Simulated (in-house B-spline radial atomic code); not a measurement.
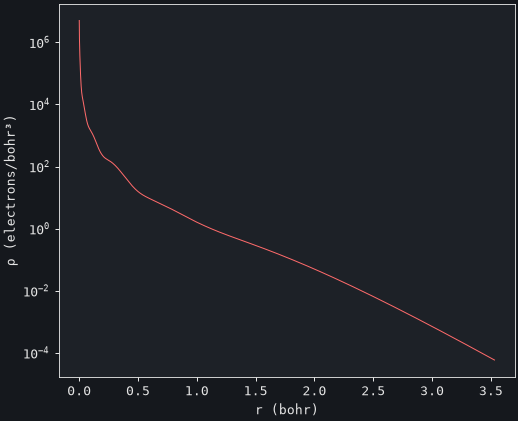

System: Pu⁸⁺ (Z = 94, 86 electrons), configuration [Xe] 4f14 5d9 5f3 6s2 6p4 (5d3/2: 3, 5d5/2: 6, 5f5/2: 1.2857, 5f7/2: 1.7143, 6p1/2: 1.3333, 6p3/2: 2.6667). Theory: Dirac-Hartree-Fock, average of configuration, Fermi nucleus, basis-set limit (computed with an in-house B-spline radial code).

```
Z = 94
electrons = 86.0
configuration = 1s2 2s2 2p6 3s2 3p6 3d10 4s2 4p6 4d10 4f14 5s2 5p6 5d-3 5d+6 5f3 6s2 6p4
hamiltonian = dirac
method = hf
spin_polarised = False
nucleus = fermi
rms_radius = 5.8948
mass_number = 244
atomic_mass = 244.064204401
speed_of_light = 137.035999084
```

The plot shows the electron density ρ(r) on a logarithmic scale.

What does the plot show?

Answer. The density falls from 5.0×10⁶ electrons/bohr³ at the inner end (r = 0.00021 bohr) to 0.001 at r = 2.92 bohr, a common measure of the size of an atom or ion. The steps in the slope mark the shells; the radial density has its minima at 0.017, 0.072 and 0.20 bohr.

Timing: the calculation behind this took 3.2 s of wall time on one thread (processor not recorded).
